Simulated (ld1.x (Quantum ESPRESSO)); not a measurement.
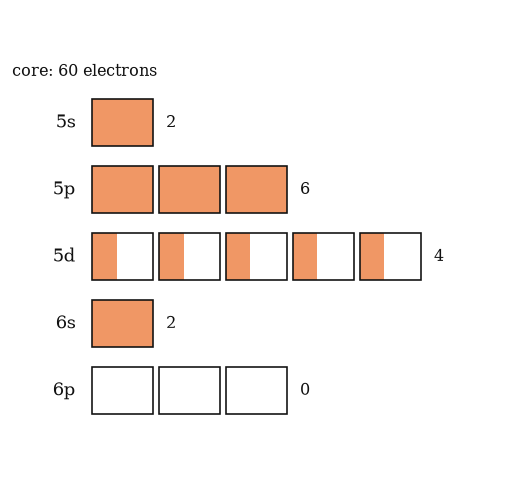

**Figure 1.** The valence shells of the reference configuration: a box for each of the 2l + 1 orbitals, shaded by the share of the shell that is filled, with the electron count at the right.

# Pseudopotential generation, with input and output: W

- system: tungsten (W, Z = 74), core [Kr] 4d10 4f14, reference valence 5s2 5p6 5d4 6s2 6p0, valence charge 14.
- method: ultrasoft potential, PBE, fully relativistic, made with ld1.x (Quantum ESPRESSO) 7.5

Input:
```
 &input
   title='W', zed=74., rel=2, dft='PBE', iswitch=3,
   config='[Xe] 4f14 5d4 6s2 6p0', rel_dist='average',
   nld=5, rlderiv=2.90, eminld=-8.0, emaxld=5.0, deld=0.04
 /
 &inputp
   pseudotype=3, tm=.true., lloc=-1, rcloc=1.40,
   nlcc=.false.,
   file_pseudopw='W.UPF', file_wfcaegen='ae.wfc', file_wfcncgen='nc.wfc', file_beta='beta', file_chi='chi', file_wfcusgen='us.wfc'
 /
6
5S  1  0   2.00   0.00  1.50  1.75  0.0
6S  2  0   2.00   0.00  1.50  1.75  0.0
5P  2  1   6.00   0.00  2.50  2.65  0.0
6P  3  1   0.00   0.00  2.50  2.65  0.0
5D  3  2   4.00   0.00  1.50  2.10  0.0
5D  3  2   0.00   0.90  1.50  2.10  0.0
 &test
   configts(1)='5s2 5p6 5d4 6s2 6p0'
 /
```

Run as:
```bash
ld1.x < W.in > W.out
```

Output:
```
     Program LD1 v.7.5
     --------------------------- All-electron run ----------------------------

     W
     dirac relativistic calculation

     atomic number is 74.00
     dft =PBE   lsd =0 sic =0 latt =0  beta=0.20 tr2=1.0E-14
     Exchange-correlation= PBE
                           (   1   4   3   4   0   0   0)
     mesh =1273 r(mesh) =  99.08072 a.u. xmin = -7.00 dx = 0.01250
     1 Ry =  13.60569312 eV, c = 137.03599908

     n l j   nl                  e(Ry)          e(Ha)          e(eV)
     Spin orbit split results
     1 0 0.5 1S 1( 2.00)     -5100.8017     -2550.4009    -69399.9427
     2 0 0.5 2S 1( 2.00)      -879.7651      -439.8826    -11969.8144
     2 1 0.5 2P 1( 2.00)      -841.2002      -420.6001    -11445.1117
     2 1 1.5 2P 1( 4.00)      -741.7647      -370.8824    -10092.2234
     3 0 0.5 3S 1( 2.00)      -202.6008      -101.3004     -2756.5241
     3 1 0.5 3P 1( 2.00)      -185.4475       -92.7237     -2523.1415
     3 1 1.5 3P 1( 4.00)      -163.9455       -81.9728     -2230.5925
     4 0 0.5 4S 1( 2.00)       -41.7946       -20.8973      -568.6447
     4 1 0.5 4P 1( 2.00)       -34.6838       -17.3419      -471.8969
     4 1 1.5 4P 1( 4.00)       -29.7013       -14.8506      -404.1067
     3 2 1.5 3D 1( 4.00)      -135.1075       -67.5538     -1838.2313
     3 2 2.5 3D 1( 6.00)      -130.4323       -65.2162     -1774.6219
     5 0 0.5 5S 1( 2.00)        -5.7982        -2.8991       -78.8892
     5 1 0.5 5P 1( 2.00)        -3.6952        -1.8476       -50.2752
     5 1 1.5 5P 1( 4.00)        -2.9735        -1.4867       -40.4561
     4 2 1.5 4D 1( 4.00)       -18.0344        -9.0172      -245.3702
     4 2 2.5 4D 1( 6.00)       -17.1165        -8.5582      -232.8817
     4 3 2.5 4F 1( 6.00)        -2.5255        -1.2627       -34.3611
     4 3 3.5 4F 1( 8.00)        -2.3611        -1.1805       -32.1238
     5 2 1.5 5D 1( 1.60)        -0.3623        -0.1811        -4.9290
     5 2 2.5 5D 1( 2.40)        -0.3088        -0.1544        -4.2009
     6 0 0.5 6S 1( 2.00)        -0.4202        -0.2101        -5.7174
     6 1 0.5 6P 1( 0.00)        -0.1264        -0.0632        -1.7193
     6 1 1.5 6P 1( 0.00)        -0.0912        -0.0456        -1.2412
     Averaged results
     1 0     1S 1( 2.00)     -5100.8017     -2550.4009    -69399.9427
     2 0     2S 1( 2.00)      -879.7651      -439.8826    -11969.8144
     2 1     2P 1( 6.00)      -774.9099      -387.4549    -10543.1862
     3 0     3S 1( 2.00)      -202.6008      -101.3004     -2756.5241
     3 1     3P 1( 6.00)      -171.1128       -85.5564     -2328.1088
     4 0     4S 1( 2.00)       -41.7946       -20.8973      -568.6447
     4 1     4P 1( 6.00)       -31.3621       -15.6811      -426.7034
     3 2     3D 1(10.00)      -132.3024       -66.1512     -1800.0657
     5 0     5S 1( 2.00)        -5.7982        -2.8991       -78.8892
     5 1     5P 1( 6.00)        -3.2140        -1.6070       -43.7291
     4 2     4D 1(10.00)       -17.4836        -8.7418      -237.8771
     4 3     4F 1(14.00)        -2.4315        -1.2158       -33.0826
     5 2     5D 1( 4.00)        -0.3302        -0.1651        -4.4922
     6 0     6S 1( 2.00)        -0.4202        -0.2101        -5.7174
     6 1     6P 1( 0.00)        -0.1029        -0.0515        -1.4006

     final scf error:  5.5E-15 reached in  32 iterations

     Etot =  -32331.759348 Ry,  -16165.879674 Ha, -439895.995814 eV

     Ekin =   36436.240513 Ry,   18218.120256 Ha,  495740.306971 eV
     Encl =  -80770.844648 Ry,  -40385.422324 Ha,-1098943.325572 eV
     Eh   =   12653.001921 Ry,    6326.500961 Ha,  172152.861228 eV
     Exc  =    -650.157134 Ry,    -325.078567 Ha,   -8845.838442 eV

     normalization and overlap integrals

     s(1S/1S) =  1.000000  <r> =   0.0183  <r2> =    0.0005  r(max) =   0.0115
     s(2S/2S) =  1.000000  <r> =   0.0769  <r2> =    0.0071  r(max) =   0.0661
     s(2P/2P) =  1.000000  <r> =   0.0637  <r2> =    0.0050  r(max) =   0.0496
     s(2P/2P) =  1.000000  <r> =   0.0716  <r2> =    0.0062  r(max) =   0.0555
     s(3S/3S) =  1.000000  <r> =   0.2005  <r2> =    0.0461  r(max) =   0.1865
     s(3P/3P) =  1.000000  <r> =   0.1906  <r2> =    0.0423  r(max) =   0.1731
     s(3P/3P) =  1.000000  <r> =   0.2053  <r2> =    0.0489  r(max) =   0.1865
     s(4S/4S) =  1.000000  <r> =   0.4494  <r2> =    0.2282  r(max) =   0.4204
     s(4P/4P) =  1.000000  <r> =   0.4546  <r2> =    0.2355  r(max) =   0.4204
     s(4P/4P) =  1.000000  <r> =   0.4878  <r2> =    0.2709  r(max) =   0.4531
     s(3D/3D) =  1.000000  <r> =   0.1797  <r2> =    0.0379  r(max) =   0.1471
     s(3D/3D) =  1.000000  <r> =   0.1842  <r2> =    0.0397  r(max) =   0.1508
     s(5S/5S) =  1.000000  <r> =   1.0679  <r2> =    1.2822  r(max) =   0.9593
     s(5P/5P) =  1.000000  <r> =   1.1774  <r2> =    1.5722  r(max) =   1.0340
     s(5P/5P) =  1.000000  <r> =   1.2821  <r2> =    1.8669  r(max) =   1.1145
     s(4D/4D) =  1.000000  <r> =   0.5048  <r2> =    0.2955  r(max) =   0.4475
     s(4D/4D) =  1.000000  <r> =   0.5162  <r2> =    0.3089  r(max) =   0.4588
     s(4F/4F) =  1.000000  <r> =   0.6029  <r2> =    0.4567  r(max) =   0.4257
     s(4F/4F) =  1.000000  <r> =   0.6126  <r2> =    0.4724  r(max) =   0.4310
     s(5D/5D) =  1.000000  <r> =   2.0181  <r2> =    4.9811  r(max) =   1.4673
     s(5D/5D) =  1.000000  <r> =   2.1177  <r2> =    5.5183  r(max) =   1.5234
     s(6S/6S) =  1.000000  <r> =   3.1772  <r2> =   11.5434  r(max) =   2.6736
     s(6P/6P) =  1.000000  <r> =   4.4492  <r2> =   23.2662  r(max) =   3.4762
     s(6P/6P) =  1.000000  <r> =   5.0083  <r2> =   29.5474  r(max) =   3.8901

     ------------------------ End of All-electron run ------------------------

     --------------------- Generating US pseudopotential ---------------------

      Generating local potential from pseudized AE potential:
      Matching radius rcloc =   1.4000

      Local pseudo, rcloc= 1.413 Estimated cut-off energy=    12.57 Ry

     Fully relativistic calculation: |psi|^2

     Wfc 5S LC norm =  0.99957362 SC norm =  0.00042637 missing  0.00000000

     Wfc 6S LC norm =  0.99995219 SC norm =  0.00004551 missing  0.00000230

     Wfc 5P LC norm =  0.99965009 SC norm =  0.00034989 missing  0.00000001

     Wfc 5P LC norm =  0.99970183 SC norm =  0.00029809 missing  0.00000007

     Wfc 6P LC norm =  0.99997699 SC norm =  0.00002278 missing  0.00000023

     Wfc 6P LC norm =  0.99998207 SC norm =  0.00001500 missing  0.00000293

     Wfc 5D LC norm =  0.99987288 SC norm =  0.00012710 missing  0.00000002

     Wfc 5D LC norm =  0.99988358 SC norm =  0.00011381 missing  0.00000261

      Wfc   5S  rcut= 1.486  Using Troullier-Martins method
      Wfc-us  5S rcutus= 1.770  Estimated cut-off energy=    17.82 Ry

      Wfc   6S  rcut= 1.486  Using Troullier-Martins method
      Wfc-us  6S rcutus= 1.770  Estimated cut-off energy=    36.00 Ry

      Wfc   5P  rcut= 2.512  Using Troullier-Martins method
      Wfc-us  5P rcutus= 2.640  Estimated cut-off energy=    13.05 Ry

      Wfc   5P  rcut= 2.512  Using Troullier-Martins method
      Wfc-us  5P rcutus= 2.640  Estimated cut-off energy=    12.83 Ry

      Wfc   6P  rcut= 2.512  Using Troullier-Martins method
      Wfc-us  6P rcutus= 2.640  Estimated cut-off energy=    10.12 Ry

      Wfc   6P  rcut= 2.512  Using Troullier-Martins method
      Wfc-us  6P rcutus= 2.640  Estimated cut-off energy=     9.82 Ry

      Wfc   5D  rcut= 1.486  Using Troullier-Martins method
      Wfc-us  5D rcutus= 2.108  Estimated cut-off energy=    25.84 Ry

      Wfc   5D  rcut= 1.486  Using Troullier-Martins method
      Wfc-us  5D rcutus= 2.108  Estimated cut-off energy=    25.73 Ry

      Wfc   5D  rcut= 1.486  Using Troullier-Martins method
      Wfc-us  5D rcutus= 2.108  Estimated cut-off energy=    34.19 Ry

      Wfc   5D  rcut= 1.486  Using Troullier-Martins method
      Wfc-us  5D rcutus= 2.108  Estimated cut-off energy=    32.63 Ry

       Warning: n=2, l=1 expected 0 nodes, found 1
       Setting wfc to zero for this iteration
       (This warning will only be printed once per wavefunction)

       Zero norm: self consistency problem; state:  3 (l=  1, j=1.5)

     ------------------- End of pseudopotential generation -------------------

     --------------------------- All-electron run ----------------------------

     W
     dirac relativistic calculation

     atomic number is 74.00
     dft =PBE   lsd =0 sic =0 latt =0  beta=0.20 tr2=1.0E-14
     Exchange-correlation= PBE
                           (   1   4   3   4   0   0   0)
     mesh =1273 r(mesh) =  99.08072 a.u. xmin = -7.00 dx = 0.01250
     1 Ry =  13.60569312 eV, c = 137.03599908

     n l j   nl                  e(Ry)          e(Ha)          e(eV)
     Spin orbit split results
     1 0 0.5 1S 1( 2.00)     -5100.8017     -2550.4009    -69399.9427
     2 0 0.5 2S 1( 2.00)      -879.7651      -439.8826    -11969.8144
     2 1 0.5 2P 1( 2.00)      -841.2002      -420.6001    -11445.1117
     2 1 1.5 2P 1( 4.00)      -741.7647      -370.8824    -10092.2234
     3 0 0.5 3S 1( 2.00)      -202.6008      -101.3004     -2756.5241
     3 1 0.5 3P 1( 2.00)      -185.4475       -92.7237     -2523.1415
     3 1 1.5 3P 1( 4.00)      -163.9455       -81.9728     -2230.5925
     4 0 0.5 4S 1( 2.00)       -41.7946       -20.8973      -568.6447
     4 1 0.5 4P 1( 2.00)       -34.6838       -17.3419      -471.8969
     4 1 1.5 4P 1( 4.00)       -29.7013       -14.8506      -404.1067
     3 2 1.5 3D 1( 4.00)      -135.1075       -67.5538     -1838.2313
     3 2 2.5 3D 1( 6.00)      -130.4323       -65.2162     -1774.6219
     5 0 0.5 5S 1( 2.00)        -5.7982        -2.8991       -78.8892
     5 1 0.5 5P 1( 2.00)        -3.6952        -1.8476       -50.2752
     5 1 1.5 5P 1( 4.00)        -2.9735        -1.4867       -40.4561
     4 2 1.5 4D 1( 4.00)       -18.0344        -9.0172      -245.3702
     4 2 2.5 4D 1( 6.00)       -17.1165        -8.5582      -232.8817
     4 3 2.5 4F 1( 6.00)        -2.5255        -1.2627       -34.3611
     4 3 3.5 4F 1( 8.00)        -2.3611        -1.1805       -32.1238
     5 2 1.5 5D 1( 1.60)        -0.3623        -0.1811        -4.9290
     5 2 2.5 5D 1( 2.40)        -0.3088        -0.1544        -4.2009
     6 0 0.5 6S 1( 2.00)        -0.4202        -0.2101        -5.7174
     6 1 0.5 6P 1( 0.00)        -0.1264        -0.0632        -1.7193
     6 1 1.5 6P 1( 0.00)        -0.0912        -0.0456        -1.2412
     Averaged results
     1 0     1S 1( 2.00)     -5100.8017     -2550.4009    -69399.9427
     2 0     2S 1( 2.00)      -879.7651      -439.8826    -11969.8144
     2 1     2P 1( 6.00)      -774.9099      -387.4549    -10543.1862
     3 0     3S 1( 2.00)      -202.6008      -101.3004     -2756.5241
     3 1     3P 1( 6.00)      -171.1128       -85.5564     -2328.1088
     4 0     4S 1( 2.00)       -41.7946       -20.8973      -568.6447
     4 1     4P 1( 6.00)       -31.3621       -15.6811      -426.7034
     3 2     3D 1(10.00)      -132.3024       -66.1512     -1800.0657
     5 0     5S 1( 2.00)        -5.7982        -2.8991       -78.8892
     5 1     5P 1( 6.00)        -3.2140        -1.6070       -43.7291
     4 2     4D 1(10.00)       -17.4836        -8.7418      -237.8771
     4 3     4F 1(14.00)        -2.4315        -1.2158       -33.0826
     5 2     5D 1( 4.00)        -0.3302        -0.1651        -4.4922
     6 0     6S 1( 2.00)        -0.4202        -0.2101        -5.7174
     6 1     6P 1( 0.00)        -0.1029        -0.0515        -1.4006

     final scf error:  5.5E-15 reached in  32 iterations

     Etot =  -32331.759348 Ry,  -16165.879674 Ha, -439895.995814 eV

     Ekin =   36436.240513 Ry,   18218.120256 Ha,  495740.306971 eV
     Encl =  -80770.844648 Ry,  -40385.422324 Ha,-1098943.325572 eV
     Eh   =   12653.001921 Ry,    6326.500961 Ha,  172152.861228 eV
     Exc  =    -650.157134 Ry,    -325.078567 Ha,   -8845.838442 eV

     normalization and overlap integrals

     s(1S/1S) =  1.000000  <r> =   0.0183  <r2> =    0.0005  r(max) =   0.0115
     s(2S/2S) =  1.000000  <r> =   0.0769  <r2> =    0.0071  r(max) =   0.0661
     s(2P/2P) =  1.000000  <r> =   0.0637  <r2> =    0.0050  r(max) =   0.0496
     s(2P/2P) =  1.000000  <r> =   0.0716  <r2> =    0.0062  r(max) =   0.0555
     s(3S/3S) =  1.000000  <r> =   0.2005  <r2> =    0.0461  r(max) =   0.1865
     s(3P/3P) =  1.000000  <r> =   0.1906  <r2> =    0.0423  r(max) =   0.1731
     s(3P/3P) =  1.000000  <r> =   0.2053  <r2> =    0.0489  r(max) =   0.1865
     s(4S/4S) =  1.000000  <r> =   0.4494  <r2> =    0.2282  r(max) =   0.4204
     s(4P/4P) =  1.000000  <r> =   0.4546  <r2> =    0.2355  r(max) =   0.4204
     s(4P/4P) =  1.000000  <r> =   0.4878  <r2> =    0.2709  r(max) =   0.4531
     s(3D/3D) =  1.000000  <r> =   0.1797  <r2> =    0.0379  r(max) =   0.1471
     s(3D/3D) =  1.000000  <r> =   0.1842  <r2> =    0.0397  r(max) =   0.1508
     s(5S/5S) =  1.000000  <r> =   1.0679  <r2> =    1.2822  r(max) =   0.9593
     s(5P/5P) =  1.000000  <r> =   1.1774  <r2> =    1.5722  r(max) =   1.0340
     s(5P/5P) =  1.000000  <r> =   1.2821  <r2> =    1.8669  r(max) =   1.1145
     s(4D/4D) =  1.000000  <r> =   0.5048  <r2> =    0.2955  r(max) =   0.4475
     s(4D/4D) =  1.000000  <r> =   0.5162  <r2> =    0.3089  r(max) =   0.4588
     s(4F/4F) =  1.000000  <r> =   0.6029  <r2> =    0.4567  r(max) =   0.4257
     s(4F/4F) =  1.000000  <r> =   0.6126  <r2> =    0.4724  r(max) =   0.4310
     s(5D/5D) =  1.000000  <r> =   2.0181  <r2> =    4.9811  r(max) =   1.4673
     s(5D/5D) =  1.000000  <r> =   2.1177  <r2> =    5.5183  r(max) =   1.5234
     s(6S/6S) =  1.000000  <r> =   3.1772  <r2> =   11.5434  r(max) =   2.6736
     s(6P/6P) =  1.000000  <r> =   4.4492  <r2> =   23.2662  r(max) =   3.4762
     s(6P/6P) =  1.000000  <r> =   5.0083  <r2> =   29.5474  r(max) =   3.8901

     ------------------------ End of All-electron run ------------------------

     Computing logarithmic derivative in   2.89998
       Zero norm: self consistency problem; state:  3 (l=  1, j=1.5)

       Warning: n=3, l=2 expected 0 nodes, found 1
       Setting wfc to zero for this iteration
       (This warning will only be printed once per wavefunction)

       Zero norm: self consistency problem; state:  5 (l=  2, j=2.5)

       Warning: n=2, l=0 expected 1 nodes, found 0
       Setting wfc to zero for this iteration
       (This warning will only be printed once per wavefunction)

       Zero norm: self consistency problem; state:  6 (l=  0, j=0.5)

 %%%%%%%%%%%%%%%%%%%%%%%%%%%%%%%%%%%%%%%%%%%%%%%%%%%%%%%%%%%%%%%%%%%%%%%%%%%%%%
     Error in routine chargeps (1):
     negative rho
 %%%%%%%%%%%%%%%%%%%%%%%%%%%%%%%%%%%%%%%%%%%%%%%%%%%%%%%%%%%%%%%%%%%%%%%%%%%%%%

     stopping ...
```

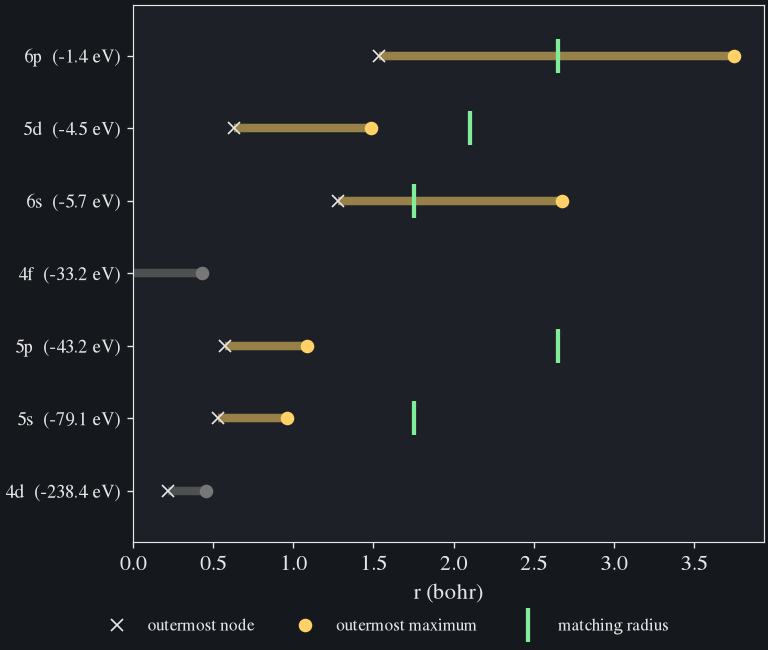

**Figure 2.** Outer shells of the all-electron reference atom: each bar runs from the outermost node (or the nucleus) to the outermost maximum of u(r); the tick is the radius chosen for the pseudo-wave. Shells without a tick have no pseudo-wave of their own. Levels, nodes and maxima are from ld1.x, scalar-relativistic.

- Radii against the shells: 5s: 1.75 bohr, outside the maximum; 5p: 2.65 bohr, outside the maximum; 6s: 1.75 bohr, between node and maximum; 5d: 2.10 bohr, outside the maximum; 6p: 2.65 bohr, between node and maximum.

What the run reported:

```
 quantity                      value
  outcome        ended with an error
 hardware  1 CPU thread, shared host
wall time                      1.2 s
```

Diagnosis:

The generator stopped with the message “chargeps: negative rho”. In words: the spherical valence density built from the smooth waves and the augmentation charge turned negative at some radius.
